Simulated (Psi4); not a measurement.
**Ge2H6 (digermane), step by step**

Aim: a geometry optimisation (B3LYP-D3(BJ)/def2-TZVP), then the harmonic vibrations of Ge2H6 (digermane). 

The results are computed with Psi4 1.11.

## 1. The molecule

The species is Ge2H6 (8 atoms), meant as a singlet with charge 0. SMILES: `[GeH3][GeH3]`. The shape is that of a PBE0-D4/def2-TZVP optimisation. The run starts from this shape.

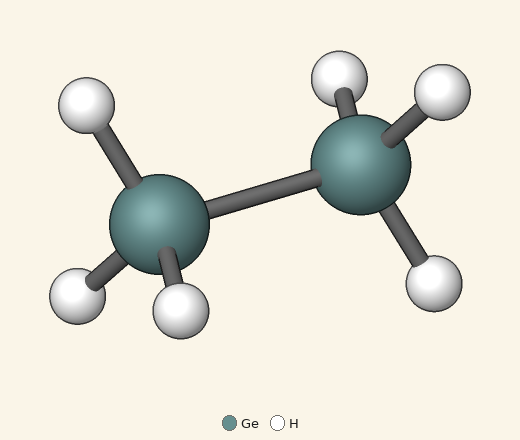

The structure, seen from a chosen angle (germanium teal, hydrogen white).

## 2. A geometry optimisation at B3LYP-D3(BJ)/def2-TZVP (density fitting) (run 1)

The input, input.inp:

```
memory 1.6 GB

molecule mol {
  0 1
  Ge
  Ge 1 2.420084
  H 1 1.537253 2 110.33301
  H 1 1.537267 3 108.59568 2 -121.04046
  H 1 1.537259 3 108.59615 4 -117.9175
  H 2 1.537262 1 110.33334 3 179.66722
  H 2 1.537261 6 108.59582 1 121.04032
  H 2 1.537257 7 108.59605 6 -117.9175
}

set {
  basis def2-TZVP
  reference rks
  geom_maxiter 60
}

optimize("b3lyp-d3(bj)")
```

Started as:

```
$ psi4 -n 1 input.inp input.out
```

input.out:

```text
[...]
  Running in c1 symmetry.
[...]
  Nuclear repulsion =  323.373971152573972
[...]
  Multiplicity = 1
[...]
  Nalpha       = 35
  Nbeta        = 35
[...]
    Number of basis functions: 132
[...]
   @DF-RKS iter   1: -4154.38157448525544   -3.01744e+00   3.35716e-02 DIIS/ADIIS
[...]
   @DF-RKS iter   6: -4157.71476255220023   -3.63798e-12   8.40662e-10 DIIS
[...]
    Orbital Energies [Eh]
    ---------------------
    Doubly Occupied:
       1A   -398.736294     2A   -398.736293     3A    -49.780110
       4A    -49.780103     5A    -44.300815     6A    -44.300781
       7A    -44.300431     8A    -44.300431     9A    -44.300431
      10A    -44.300431    11A     -6.214150    12A     -6.214126
      13A     -4.386094    14A     -4.385815    15A     -4.385270
      16A     -4.385270    17A     -4.385237    18A     -4.385237
      19A     -1.212545    20A     -1.210167    21A     -1.210165
      22A     -1.208821    23A     -1.208815    24A     -1.207086
      25A     -1.207080    26A     -1.205595    27A     -1.205594
      28A     -1.204223    29A     -0.587416    30A     -0.525138
      31A     -0.360545    32A     -0.360541    33A     -0.336262
      34A     -0.336260    35A     -0.293276
[...]
  @DF-RKS Final Energy: -4157.71476255220023
   => Energetics <=
    Nuclear Repulsion Energy =            321.7176013313670069
    One-Electron Energy =               -6435.2716430703976584
    Two-Electron Energy =                2084.8712723469593584
    DFT Exchange-Correlation Energy =    -129.0228677035326257
    Empirical Dispersion Energy =          -0.0091254565966012
    VV10 Nonlocal Energy =                  0.0000000000000000
    Total Energy =                      -4157.7147625522002272
[...]
 Multipole Moments:
 ------------------------------------------------------------------------------------
     Multipole            Electronic (a.u.)      Nuclear  (a.u.)        Total (a.u.)
 ------------------------------------------------------------------------------------
 L = 1.  Multiply by 2.5417464519 to convert [e a0] to [Debye]
 Dipole X            :          0.0000053           -0.0000040            0.0000013
 Dipole Y            :         -0.0000059            0.0000046           -0.0000013
 Dipole Z            :         -0.0000026            0.0000017           -0.0000010
 Magnitude           :                                                    0.0000020
[...]
  -Total Gradient:
     Atom            X                  Y                   Z
    ------   -----------------  -----------------  -----------------
       1        0.000001825164     0.000000308900     0.000028901762
       2       -0.000001693617    -0.000000368476    -0.000028982535
       3       -0.000003100451    -0.000007867544    -0.000008476940
       4       -0.000008661657     0.000006370537    -0.000005529429
       5        0.000004747182     0.000002790620    -0.000008318047
       6       -0.000000873186     0.000007922039     0.000008527295
       7        0.000010431532    -0.000003259002     0.000005549138
       8       -0.000002719504    -0.000006231105     0.000008104941
[...]
    Final optimized geometry and variables:
    Molecular point group: c1
    Full point group: C1
    Geometry (in Angstrom), charge = 0, multiplicity = 1:
    GE
    GE            1    2.435491
    H             1    1.539052      2  110.419989
    H             1    1.539045      3  108.506444      2 -121.142474
    H             1    1.539053      3  108.506806      4 -117.714314
    H             2    1.539052      1  110.420183      3  179.799808
    H             2    1.539045      6  108.506352      1  121.142381
    H             2    1.539053      7  108.509108      6 -117.712823
    Psi4 run time: 0:00:22.44
[...]
```

The script printed:

```text
Optimizer: Optimization complete!
```

It took 23 s on 1 thread of Intel Xeon 6975P-C (Granite Rapids), shared host; peak memory 0.88 GiB.

The path in brief:

| step | energy from the first frame kept (eV) | largest force (eV/Å) |
| --- | --- | --- |
| 0 | 0.0000 | 0.1004 |
| 1 | -0.0014 | 0.0119 |
| 2 | -0.0014 | 0.0015 |

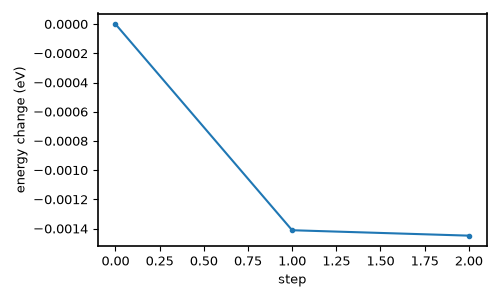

Energy along the run.

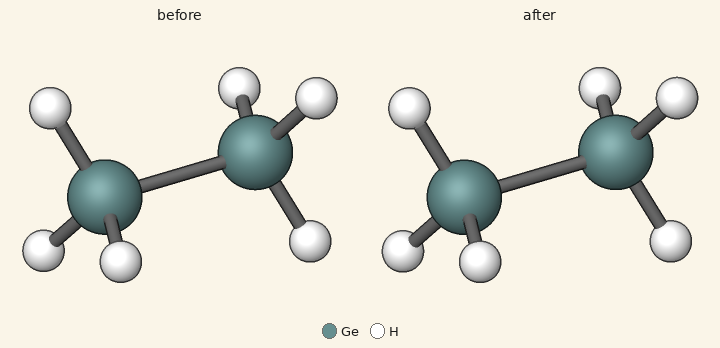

Before and after, at one scale.

After the run. Bond lengths: Ge1–Ge2 2.435 Å, Ge1–H3 1.539 Å, Ge1–H4 1.539 Å, Ge1–H5 1.539 Å, Ge2–H6 1.539 Å, Ge2–H7 1.539 Å, Ge2–H8 1.539 Å. Some angles: Ge1–Ge2–H6 110.4°, Ge1–Ge2–H7 110.4°, Ge1–Ge2–H8 110.4°, Ge2–Ge1–H3 110.4°, Ge2–Ge1–H4 110.4°, Ge2–Ge1–H5 110.4°, H6–Ge2–H7 108.5°, H6–Ge2–H8 108.5°, H7–Ge2–H8 108.5°, H3–Ge1–H4 108.5°.

## 3. Vibrational wavenumbers at B3LYP-D3(BJ)/def2-TZVP (density fitting) (run 2)

The input, input.in:

```
memory 1600 mb

molecule {
  0 1
  Ge
  Ge 1 r2
  H 1 r3 2 a3
  H 1 r4 3 a4 2 d4
  H 1 r5 4 a5 3 d5
  H 2 r6 1 a6 4 d6
  H 2 r7 6 a7 1 d7
  H 2 r8 7 a8 6 d8

  r2 = 2.435491
  r3 = 1.539052
  a3 = 110.41997
  r4 = 1.539046
  a4 = 108.50642
  d4 = -121.14242
  r5 = 1.539053
  a5 = 108.50911
  d5 = 117.71289
  r6 = 1.539052
  a6 = 110.42017
  d6 = -60.20118
  r7 = 1.539046
  a7 = 108.50634
  d7 = 121.14235
  r8 = 1.539053
  a8 = 108.50909
  d8 = -117.71284
}

set {
  reference rks
  t 700.0
  rotational_symmetry_number 6
}

result, w = freq('b3lyp-d3(bj)/def2-TZVP', return_wfn=True)
```

Started as:

```
$ psi4 input.in input.out -n 1
```

input.out (excerpt; [...] marks lines left out):

```text
[...]
  Running in c1 symmetry.
[...]
  Nuclear repulsion =  321.717552489822822
[...]
  Multiplicity = 1
[...]
  Nalpha       = 35
  Nbeta        = 35
[...]
    Number of basis functions: 132
[...]
   @DF-RKS iter   1: -4154.38241520985684   -3.03563e+00   3.35666e-02 DIIS/ADIIS
[...]
   @DF-RKS iter  10: -4157.71476214394988   -6.36646e-12   1.78591e-09 DIIS
[...]
  @DF-RKS Final Energy: -4157.71476214394988
   => Energetics <=
    Nuclear Repulsion Energy =            321.7175444068457182
    One-Electron Energy =               -6435.2715175082512360
    Two-Electron Energy =                2084.8712034394866350
    DFT Exchange-Correlation Energy =    -129.0228670260647164
    Empirical Dispersion Energy =          -0.0091254559665336
    VV10 Nonlocal Energy =                  0.0000000000000000
    Total Energy =                      -4157.7147621439498835
[...]
 Multipole Moments:
[...]
  -Total Gradient:
     Atom            X                  Y                   Z
    ------   -----------------  -----------------  -----------------
       1        0.000060198208     0.000000197694     0.000028908925
       2        0.000307128680    -0.000001299267    -0.000029288051
       3       -0.000005442728    -0.000007817522    -0.000008433977
       4       -0.000011083470     0.000006549340    -0.000017697020
       5        0.000002091484     0.000002702497     0.000003886851
       6       -0.000025606432     0.000007910719     0.000008556174
       7       -0.000156820084     0.000079649930     0.000118939222
       8       -0.000170471225    -0.000088253301    -0.000105111931
[...]
  ==> Harmonic Vibrational Analysis <==
[...]
  Freq [cm^-1]                 103.8325            260.1025            357.8886
[...]
  IR activ [km/mol]             0.0000              0.0000             18.2778
[...]
  Freq [cm^-1]                 358.3729            555.7524            557.7595
[...]
  IR activ [km/mol]            18.2491              0.0004              0.0001
[...]
  Freq [cm^-1]                 759.4752            839.7063            877.2900
[...]
  IR activ [km/mol]            482.6003             0.0086              0.1942
[...]
  Freq [cm^-1]                 883.2840            888.1015            888.2061
[...]
  Freq [cm^-1]                2119.0075           2125.0974           2127.0219
[...]
  Freq [cm^-1]                2127.6498           2136.6108           2136.6661
[...]
```

On the terminal:

```text
Warning: used thermodynamics relations inappropriate for low-frequency modes: ['103.8325' '260.1025' '357.8886' '358.3729' '555.7524' '557.7595']
```

Wall time 6.5 min (1 thread of Intel Xeon 6975P-C (Granite Rapids), shared host); peak memory 0.96 GiB.

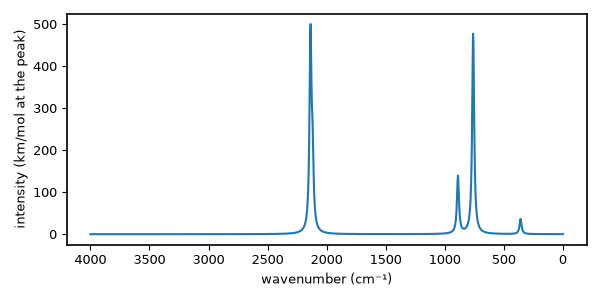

Harmonic infrared spectrum, unscaled, lines broadened by 10 cm⁻¹.

## 4. Results

| quantity | value |
| --- | --- |
| run 1, B3LYP-D3(BJ)/def2-TZVP: total energy at the end | -4157.71476 Eh |
| run 1, B3LYP-D3(BJ)/def2-TZVP: dipole moment | 0.00 D |
| run 1, B3LYP-D3(BJ)/def2-TZVP: HOMO energy | -7.98 eV |
| run 1, B3LYP-D3(BJ)/def2-TZVP: LUMO energy | 0.00 eV |
| run 1, B3LYP-D3(BJ)/def2-TZVP: HOMO–LUMO gap | 7.98 eV |
| run 1, B3LYP-D3(BJ)/def2-TZVP: dispersion energy | -23.96 kJ/mol |
| run 2, B3LYP-D3(BJ)/def2-TZVP: lowest harmonic wavenumber | 104 cm⁻¹ |
| run 2, B3LYP-D3(BJ)/def2-TZVP: highest harmonic wavenumber | 2137 cm⁻¹ |
| run 2, B3LYP-D3(BJ)/def2-TZVP: zero-point energy | 120.2 kJ/mol |
| run 2, B3LYP-D3(BJ)/def2-TZVP: ideal-gas entropy at 700 K (symmetry number 6 as used) | 94.0 cal/(mol K) |

What this shows: The optimisation (run 1, B3LYP-D3(BJ)/def2-TZVP) took 3 steps and changed the energy by -0.001 eV. All 18 modes (run 2, B3LYP-D3(BJ)/def2-TZVP) are real, so the shape is a minimum at this level.
